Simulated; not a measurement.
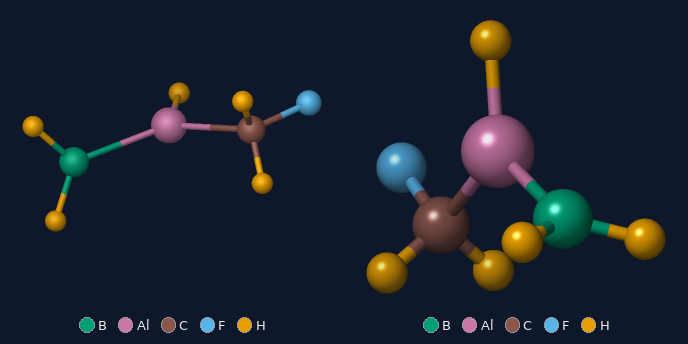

Two views of one molecule.

The geometry was computed by an optimisation with PBE-D4/def2-SVP. No frequency run is at hand to confirm it as a minimum.

> Which formula does it have?

CH₅AlBF, 9 atoms: 1 carbon, 5 hydrogen, 1 aluminium, 1 boron and 1 fluorine.

> How many sets of symmetry-equivalent atoms are there?

7: 1 B, 1 Al, 1 C, 1 F, 2 H, 1 H, 2 H.

> What is the point group of this geometry?

Cs.

Cost: a run of the calculation behind this (9 atoms in its input) took 16 s of wall time on 2 threads of Arm Neoverse V2. The host was shared, so the time is rough. The program was a development build.
